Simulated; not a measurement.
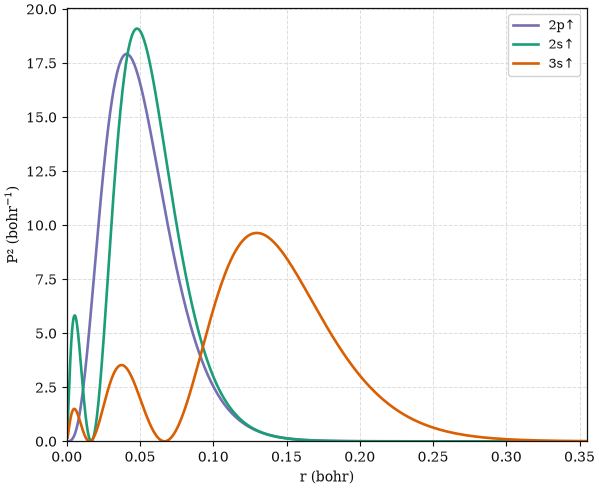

U with charge +81.4 in the configuration [He] 2s1.6 2p6 3s1 (2s: 1 up, 0.6 down, 3s: 1 up, 0 down). The calculation used the in-house radial solver at this level: scalar-relativistic Kohn-Sham, r2SCAN, spin-polarised, spherical densities, finite nucleus.

The plot shows the radial probability densities P² of 2p up, 2s up and 3s up.

**Read the plot.**

2p up: outer maximum at 0.0408 bohr, ⟨r⟩ = 0.0524 bohr, 0 nodes, eigenvalue −26.08 keV; 2s up: outer maximum at 0.0479 bohr, ⟨r⟩ = 0.0565 bohr, 1 node, eigenvalue −29.71 keV; 3s up: outer maximum at 0.130 bohr, ⟨r⟩ = 0.136 bohr, 2 nodes, eigenvalue −12.23 keV.

The run behind this took 0.06 s of wall time on one thread (processor not recorded).
